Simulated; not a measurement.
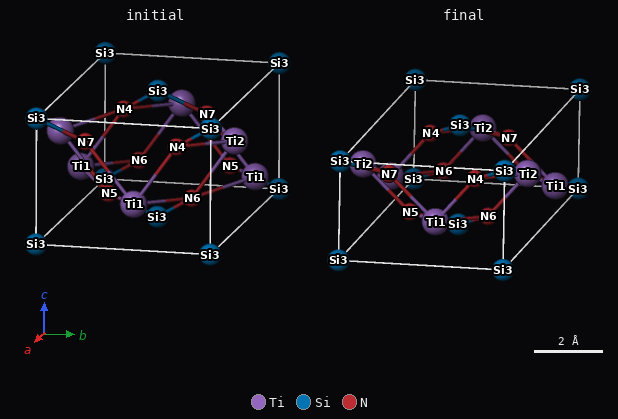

The structure of solid Ti2SiN4 (built on the K2PdF4-12 type type) before (left) and after (right) a relaxation, at one scale.

Style: ball-and-stick. Shown: the conventional cell (2 times the calculation's cell), slightly off an axis. Lengths and directions refer to the drawn axes.

All numbers below come from DFT, PBEsol, plane waves, PAW.

Input
```yaml
crystal:
  lattice:
    - [4.25040875, -2.66674224, 0.0]
    - [4.25040875, 2.66674224, 0.0]
    - [-0.07298483, 0.0, 3.83536408]
  atoms:
    - { symbol: Ti, position: [0.34892252, 0.34892252, 0.28009819] }
    - { symbol: Ti, position: [0.65107748, 0.65107748, 0.71990181] }
    - { symbol: Si, position: [0.0, 0.0, 0.0] }
    - { symbol: "N", position: [0.13045683, 0.65306289, 0.77829912] }
    - { symbol: "N", position: [0.34693711, 0.86954317, 0.22170088] }
    - { symbol: "N", position: [0.86954317, 0.34693711, 0.22170088] }
    - { symbol: "N", position: [0.65306289, 0.13045683, 0.77829912] }
kpoints:
  mp_grid: { grid: [6, 6, 6] }
hamiltonian:
  xc: pbesol
scf:
  occupations: { method: fermi_dirac, width: 0.03 }
relax:
  f_tol: 0.01
  cell: {}
  max_steps: 120
```

Run as
```bash
dft run input.yaml --threads 4 --pin off --max-ram 4608MiB --backend cpu --events-out ev --progress --plain --runs-dir out
```

> What changed between the two?

The energy falls by 766 meV per atom in 12 accepted moves (14 points after the start). Largest force component: 1.2 eV/Å at the start, 0.00049 eV/Å at the end. The pressure goes from −32.48 to 0.02 GPa. At 2 points the geometry stayed and the basis and grid were re-selected for the new cell (energy shift of 0.8 meV per atom at most each time). The largest moves relative to the cell, 0.36 Å, are those of Ti1 and Ti2. Ti2 goes along +a. By element the largest moves are Ti 0.36 Å, N 0.22 Å. Si stays in place. The drawn cell changes as follows: a 8.501 → 9.306 Å (+9.5 %), b 5.333 → 5.035 Å (−5.6 %), c 3.836 → 2.987 Å (−22.1 %), β 91.1° → 96.0°; the volume changes by −19.9 %. Near-neighbour distances that change, for instance: Si3–Si3 3.836 → 2.987 Å, Ti1–Ti1 3.836 → 2.987 Å, Ti1–N5 2.621 → 3.283 Å, Ti1–Ti2 3.797 → 3.173 Å. Among the angles between lasting bonds that change: Ti1–N4–Si3 96.7° → 113.1°, N4–Ti1–N4 106.2° → 92.7°, Ti1–N4–Ti1 106.2° → 92.7°. The space group stays C2/m (No. 12). Cost: 87 s on 4 threads of AMD EPYC (Zen 3), with other jobs on the host, peak memory 0.54 GiB.
